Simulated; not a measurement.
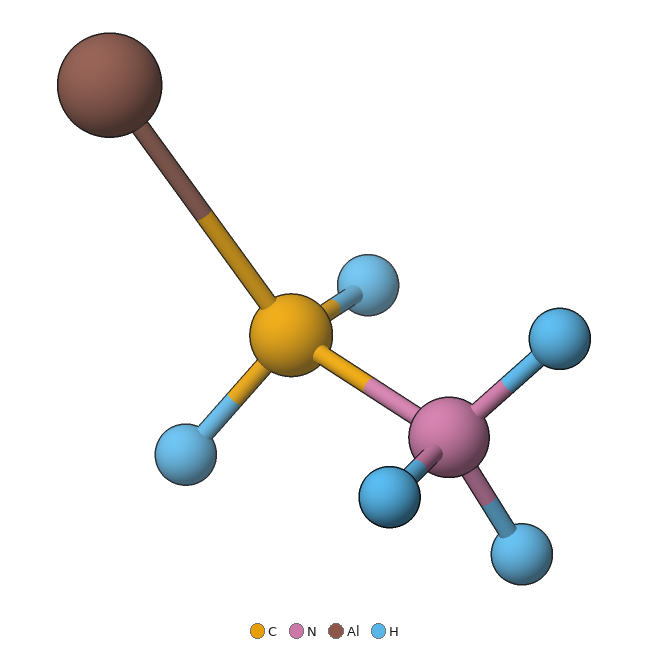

The structure as it stands in the input.

Input file:

```yaml
crystal:
  periodic: [false, false, false]
  atoms:
    - {symbol: C, position_ang: [-0.393764, 0.044555, -0.383241]}
    - {symbol: N, position_ang: [0.893500, 0.777621, -0.066414]}
    - {symbol: Al, position_ang: [-1.180453, -1.615364, 0.787853]}
    - {symbol: H, position_ang: [-0.289160, -0.323008, -1.428152]}
    - {symbol: H, position_ang: [-1.190465, 0.820651, -0.411922]}
    - {symbol: H, position_ang: [1.120898, 1.546526, -0.729565]}
    - {symbol: H, position_ang: [0.870350, 1.208842, 0.876031]}
    - {symbol: H, position_ang: [1.712064, 0.141475, -0.073087]}
basis:
  gaussian: {orbitals: def2-TZVP}
total_charge: 1
hamiltonian: {xc: pbe0, dispersion: d4}
relax: {f_tol: 0.005, max_steps: 200}
```

It was started with:

```sh
dft run in.yaml --threads 2 --pin off --events-out ev --progress --plain --max-ram 4352MiB
```

Output (its end):

```
mean field -9192.67544302 eV, -337.8245915117 hartree, gradient 1.0e-5 eV, S^2 0.000000; 1 other end points of the search recorded, 0 dependent functions left out
the calculation of the forces begins
reference -9192.67546947 eV, -337.8245924837 hartree; 15, 15 occupied and 114, 114 virtual orbitals, 834 factors
Total energy: -9192.77345591 eV, -337.8281934190 hartree
Atom 0 at    -0.394713     0.050161    -0.390208 Å, force    -0.000671    -0.000324    -0.000236 eV/Å
Atom 1 at     0.889781     0.771522    -0.062815 Å, force    -0.000982     0.002203    -0.003194 eV/Å
Atom 2 at    -1.144365    -1.585872     0.786032 Å, force     0.000025    -0.000272     0.000282 eV/Å
Atom 3 at    -0.282960    -0.308232    -1.419489 Å, force    -0.000214     0.000533     0.001168 eV/Å
Atom 4 at    -1.172889     0.820961    -0.415969 Å, force     0.000977    -0.000809    -0.000188 eV/Å
Atom 5 at     1.104563     1.525421    -0.720888 Å, force     0.001095    -0.000336     0.001440 eV/Å
Atom 6 at     0.855492     1.191919     0.866732 Å, force    -0.000291    -0.000266     0.000532 eV/Å
Atom 7 at     1.688062     0.135418    -0.071892 Å, force     0.000060    -0.000728     0.000196 eV/Å
Dipole moment:     0.722891     0.679797    -0.123891 e Å
```

The PBE0-D4/def2-TZVP run behind this (8 atoms in its input) took 4.5 s of wall time on 2 threads of AMD EPYC 9R45. The host was shared with other jobs. The program was a development build.
